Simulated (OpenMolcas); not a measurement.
# CH6B− ([BMeH3]-) at 6 levels

Aim: a comparison of 6 runs (B3LYP/6-31G*, r2SCAN/6-31+G*, TPSS/6-311G**, PBE/def2-TZVP, MCPF/4-31G, ACPF/pc-1) of CH6B− ([BMeH3]-). 

The calculation is run with OpenMolcas 26.06.

5 further runs of the same task are left out: 5 set aside as unsound or not needed.

### Step 1. The system as given

CH6B− has 8 atoms, charge -1, and is taken as a singlet. SMILES: `[H][B-]([H])([H])C`. The coordinates come from a GFN2-xTB relaxation.

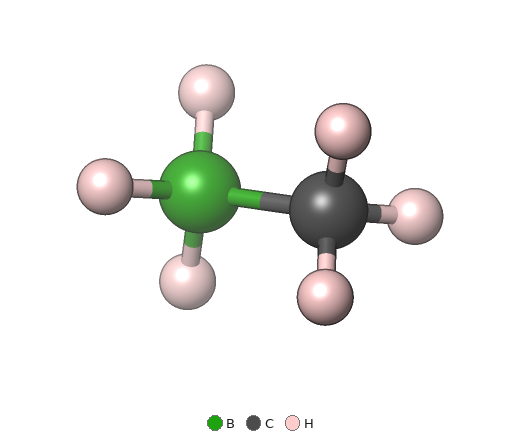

The structure, seen from a chosen angle (boron green, carbon dark grey, hydrogen pink).

### Step 2. Energy and gradient at B3LYP/6-31G(d) (spherical functions) (run 1)

Input file geom.xyz:

```xyz
8

B     -0.002120     0.003030    -0.820260
C      0.002160    -0.002850     0.828840
H     -1.010180     0.041900     1.245300
H      0.550190     0.849940     1.244930
H      0.469650    -0.905360     1.238890
H      1.151450    -0.035240    -1.249110
H     -0.546150     1.024230    -1.240270
H     -0.615010    -0.975650    -1.248310
```

Input file test.inp:

```
&GATEWAY
BasLib=$CurrDir
Coord=geom.xyz
Basis=6-31Gs
Group=NoSym
&SEWARD
GridInput
Grid=UltraFine
End of Grid
&SCF
Charge=-1
KSDFT=B3LYP
Thresholds=1e-10 1e-07 1e-07 1e-05
PrOrbitals=1 1
&ALASKA
```

The basis set 6-31G* is read from a file made from the Basis Set Exchange's data (not shown).

Started as:

```
$ export MOLCAS_MEM=1860
$ pymolcas test.inp > test.log
```

The program printed:

```text
--- Start Module: gateway ---
[...]
--- Stop Module: gateway /rc=_RC_ALL_IS_WELL_ ---
[...]
      Basis functions           40
[...]
--- Start Module: scf ---
[...]
       Convergence after  14 Iterations
[...]
::    Total KS-DFT energy                             -66.5667361163
[...]
      Total spin, S                                     0.0000000000
[...]
      Total electronic charge=   18.000000
      Total            charge=   -1.000000
[...]
      Dipole Moment (debye):
      Origin of the operator (angstrom)=    0.0001   -0.0000    0.0312
                   X=  8.1481E-03               Y= -1.0887E-02               Z=  3.4505E+00           Total=  3.4505E+00
      Center of Charge (angstrom)
[...]
--- Stop Module: scf /rc=_RC_ALL_IS_WELL_ ---
[...]
--- Start Module: alaska ---
[...]
 *              Molecular gradients               *
 **************************************************
  Irreducible representation: a
 ------------------------------------------------------------------------------------------
                              X                       Y                       Z
 ------------------------------------------------------------------------------------------
  B1               -5.52918148245801E-05    1.52982661713333E-04   -3.40384485795164E-03
  C2               -1.29072653346465E-04    1.54560703504347E-04    8.59774304765848E-03
  H3                5.31977727611155E-03   -2.12738152853886E-04   -4.02652164851069E-03
  H4               -2.77261181332067E-03   -4.42525273572403E-03   -3.93381334479115E-03
  H5               -2.39569593042310E-03    4.53663951096384E-03   -3.85701199450394E-03
  H6               -4.60644550680755E-03    1.71348973508227E-04    2.22136311600096E-03
  H7                2.18905937661196E-03   -4.20344238326265E-03    2.24981932375257E-03
  H8                2.45028106599765E-03    3.82590142215333E-03    2.15226635836052E-03
[...]
--- Stop Module: alaska /rc=_RC_ALL_IS_WELL_ ---
[...]
```

Wall time 14 s (1 thread of Arm Neoverse V2, shared host); peak memory 0.37 GiB.

### Step 3. Energy and forces at r2SCAN/6-31+G(d) (spherical functions) (run 2)

Input file struct.xyz:

```xyz
8

B     -0.002120     0.003030    -0.820260
C      0.002160    -0.002850     0.828840
H     -1.010180     0.041900     1.245300
H      0.550190     0.849940     1.244930
H      0.469650    -0.905360     1.238890
H      1.151450    -0.035240    -1.249110
H     -0.546150     1.024230    -1.240270
H     -0.615010    -0.975650    -1.248310
```

Input file mol.inp:

```
>>> EXPORT MOLCAS_PRINT=2

&GATEWAY
  BasLib=$CurrDir
  Coord=struct.xyz
  Basis=6-31pGs
  Group=NoSym

&SEWARD
  GridInput
  Grid=UltraFine
  End of Grid

&SCF
  Charge=-1
  KSDFT=2
  1.0 MGGA_X_R2SCAN
  1.0 MGGA_C_R2SCAN
  Thresholds=1e-10 1e-07 1e-07 1e-05
  PrOrbitals=1 1

&ALASKA
```

The basis set 6-31+G* is read from a file made from the Basis Set Exchange's data (not shown).

Started as:

```
$ export MOLCAS_MEM=1860
$ pymolcas mol.inp > mol.log
```

The program printed:

```text
--- Start Module: gateway ---
[...]
--- Stop Module: gateway /rc=_RC_ALL_IS_WELL_ ---
[...]
      Basis functions           48
[...]
--- Start Module: scf ---
[...]
       Convergence after  14 Iterations
[...]
::    Total KS-DFT energy                             -66.5161517062
[...]
      Total spin, S                                     0.0000000000
[...]
      Total electronic charge=   18.000000
      Total            charge=   -1.000000
[...]
      Dipole Moment (debye):
      Origin of the operator (angstrom)=    0.0001   -0.0000    0.0312
                   X=  8.6135E-03               Y= -1.1529E-02               Z=  3.5932E+00           Total=  3.5933E+00
      Center of Charge (angstrom)
[...]
--- Stop Module: scf /rc=_RC_ALL_IS_WELL_ ---
[...]
--- Start Module: alaska ---
[...]
 *              Molecular gradients               *
 **************************************************
  Irreducible representation: a
 ------------------------------------------------------------------------------------------
                              X                       Y                       Z
 ------------------------------------------------------------------------------------------
  B1               -6.42172420780669E-05    1.54137781379880E-04   -4.97474590734459E-03
  C2               -1.47884836696522E-04    1.74480258871645E-04    5.46844893022125E-03
  H3                6.34982097634706E-03   -2.63941811421739E-04   -3.02124481658517E-03
  H4               -3.32348914444092E-03   -5.28899974124863E-03   -2.92654035669471E-03
  H5               -2.85664049614753E-03    5.43029664288674E-03   -2.83846439725999E-03
  H6               -6.13588521468444E-03    2.22032738385239E-04    2.78141981717350E-03
  H7                2.91434165939264E-03   -5.55880853843727E-03    2.79689042701181E-03
  H8                3.26395429831372E-03    5.13080266958132E-03    2.71423630347001E-03
[...]
--- Stop Module: alaska /rc=_RC_ALL_IS_WELL_ ---
[...]
```

Wall time 21 s (1 thread of Arm Neoverse V2, shared host); peak memory 0.38 GiB.

Run 3 isn't shown in full; the table further down has it.

### Step 4. Energy and gradient at PBE/def2-TZVP (run 4)

Input file job.inp:

```
&GATEWAY
 BasLib
 $CurrDir
 BasisSet
 B.def2-TZVP....
 B1 -0.002120 0.003030 -0.820260 angstrom
 End of Basis
 BasisSet
 C.def2-TZVP....
 C2 0.002160 -0.002850 0.828840 angstrom
 End of Basis
 BasisSet
 H.def2-TZVP....
 H3 -1.010180 0.041900 1.245300 angstrom
 H4 0.550190 0.849940 1.244930 angstrom
 H5 0.469650 -0.905360 1.238890 angstrom
 H6 1.151450 -0.035240 -1.249110 angstrom
 H7 -0.546150 1.024230 -1.240270 angstrom
 H8 -0.615010 -0.975650 -1.248310 angstrom
 End of Basis

&SEWARD
 GridInput
 Grid=UltraFine
 End of Grid

&SCF
 Charge
 -1
 KSDFT
 PBE
 Thresholds
 1e-10 1e-07 1e-07 1e-05
 PrOrbitals
 1

&ALASKA
```

The basis set def2-TZVP is read from a file made from the Basis Set Exchange's data (not shown).

Started as:

```
$ export MOLCAS_MEM=1860
$ pymolcas job.inp > job.log
```

The program printed:

```text
--- Start Module: gateway ---
[...]
--- Stop Module: gateway /rc=_RC_ALL_IS_WELL_ ---
[...]
      Basis functions           98
[...]
--- Start Module: scf ---
[...]
       Convergence after  15 Iterations
[...]
::    Total KS-DFT energy                             -66.4812940152
[...]
      Total spin, S                                     0.0000000000
[...]
      Total electronic charge=   18.000000
      Total            charge=   -1.000000
[...]
      Dipole Moment (debye):
      Origin of the operator (angstrom)=    0.0001   -0.0000    0.0312
                   X=  8.1830E-03               Y= -1.0962E-02               Z=  3.4066E+00           Total=  3.4066E+00
      Center of Charge (angstrom)
[...]
--- Stop Module: scf /rc=_RC_ALL_IS_WELL_ ---
[...]
--- Start Module: alaska ---
[...]
 *              Molecular gradients               *
 **************************************************
  Irreducible representation: a
 ------------------------------------------------------------------------------------------
                              X                       Y                       Z
 ------------------------------------------------------------------------------------------
  B1               -5.70796553806133E-05    1.58622401730130E-04   -5.51692508793211E-03
  C2               -1.28694633120019E-04    1.45072900351178E-04    7.67001346928287E-03
  H3                6.91968899602502E-03   -2.88746925448294E-04   -3.56787473565356E-03
  H4               -3.64149308731632E-03   -5.76963223827143E-03   -3.47778643160912E-03
  H5               -3.12777341927317E-03    5.96056022854086E-03   -3.39270150792725E-03
  H6               -5.27708385979708E-03    1.91151298022232E-04    2.77676884951794E-03
  H7                2.50953211881721E-03   -4.79421426279036E-03    2.79692411711840E-03
  H8                2.80290354002133E-03    4.39718659789490E-03    2.71158132721394E-03
[...]
--- Stop Module: alaska /rc=_RC_ALL_IS_WELL_ ---
[...]
```

It took 40 s on 1 thread of Arm Neoverse V2, shared host; peak memory 0.54 GiB.

Run 5 isn't shown in full; the table further down has it.

### Step 5. The energy at ACPF/pc-1 (run 6)

Input file calc.input:

```
&GATEWAY
  BasisSet
  B.pc-1....
  B1 -0.002120 0.003030 -0.820260 angstrom
  End of Basis
  BasisSet
  C.pc-1....
  C2 0.002160 -0.002850 0.828840 angstrom
  End of Basis
  BasisSet
  H.pc-1....
  H3 -1.010180 0.041900 1.245300 angstrom
  H4 0.550190 0.849940 1.244930 angstrom
  H5 0.469650 -0.905360 1.238890 angstrom
  H6 1.151450 -0.035240 -1.249110 angstrom
  H7 -0.546150 1.024230 -1.240270 angstrom
  H8 -0.615010 -0.975650 -1.248310 angstrom
  End of Basis

&SEWARD

&SCF
  Charge = -1
  PrOrbitals = 1

&MOTRA
  Frozen = 2

&GUGA
  Electrons = 14
  Spin = 1
  Inactive = 7
  Active = 0
  CIAll = 1

&CPF
  ACPF
```

Started as:

```
$ export MOLCAS_MEM=1860
$ pymolcas calc.input > calc.log
```

The program printed:

```text
--- Start Module: gateway ---
[...]
--- Stop Module: gateway /rc=_RC_ALL_IS_WELL_ ---
[...]
      Basis functions           58
[...]
       Convergence after  13 Iterations
[...]
::    Total SCF energy                                -66.0023915028
[...]
      Total spin, S                                     0.0000000000
[...]
      *** WARNING: Default frozen orbitals is overwritten by user input.
      *** Default values:   2
[...]
--- Start Module: guga ---
[...]
--- Stop Module: guga /rc=_RC_ALL_IS_WELL_ ---
--- Start Module: cpf ---
[...]
      Active orbitals                            0       0
[...]
      Spin quantum number                      0.0
[...]
     FINAL ACPF ENERGY         -66.31243508
     FINAL CORRELATION ENERGY   -0.31004358  REFERENCE ENERGY     -66.00239150
[...]
      Title:  ACPF natural orbitals
[...]
      Total electronic charge=   18.000000
      Total            charge=   -1.000000
[...]
      Dipole Moment (debye):
      Origin of the operator (angstrom)=    0.0001   -0.0000    0.0312
                   X=  8.5555E-03               Y= -1.1348E-02               Z=  3.5550E+00           Total=  3.5550E+00
      Quadrupole Moment (debye*angstrom):
[...]
--- Stop Module: cpf /rc=_RC_ALL_IS_WELL_ ---
[...]
```

It took 3.6 s on 1 thread of Arm Neoverse V2, shared host; peak memory 0.39 GiB.

### Step 6. The series

| run | level | task | integration grid | energy (Eh) | HOMO energy (eV) | LUMO energy (eV) | HOMO–LUMO gap (eV) | wall time |
| --- | --- | --- | --- | --- | --- | --- | --- | --- |
| 1 | B3LYP/6-31G* (spherical functions) | gradient | UltraFine | -66.566736 | -0.84 | 8.56 | 9.40 | 14 s |
| 2 | r2SCAN/6-31+G* (spherical functions) | gradient | UltraFine | -66.516152 | -0.73 | 4.22 | 4.95 | 21 s |
| 3 | TPSS/6-311G** | gradient | UltraFine | -66.611615 | -0.55 | 6.16 | 6.71 | 31 s |
| 4 | PBE/def2-TZVP | gradient | UltraFine | -66.481294 | -0.44 | 5.23 | 5.66 | 40 s |
| 5 | MCPF/4-31G | energy | – | -66.111704 | -4.56 | 12.32 | 16.87 | 1.7 s |
| 6 | ACPF/pc-1 | energy | – | -66.312435 | -4.93 | 9.64 | 14.57 | 3.6 s |

### Step 7. Results

| quantity | value |
| --- | --- |
| run 6: total energy | -66.31244 Eh |
| run 6: HOMO energy (Hartree–Fock orbitals) | -4.93 eV |
| run 6: LUMO energy (Hartree–Fock orbitals) | 9.64 eV |
| run 6: HOMO–LUMO gap (to an unbound level, set by the basis) | 14.57 eV |
| run 6: correlation energy (2 core orbitals frozen) | -310.0 mEh |

What this shows: Over runs 1, 2, 3, 4 the HOMO–LUMO gap runs from 4.95 eV (r2SCAN/6-31+G*) to 9.40 eV (B3LYP/6-31G*). The two ends differ in method and basis. The empty levels of an anion lie above zero and hang on the basis. Totals of different functionals can't be ranked against each other. All runs together took 1.8 min, the longest 40 s.
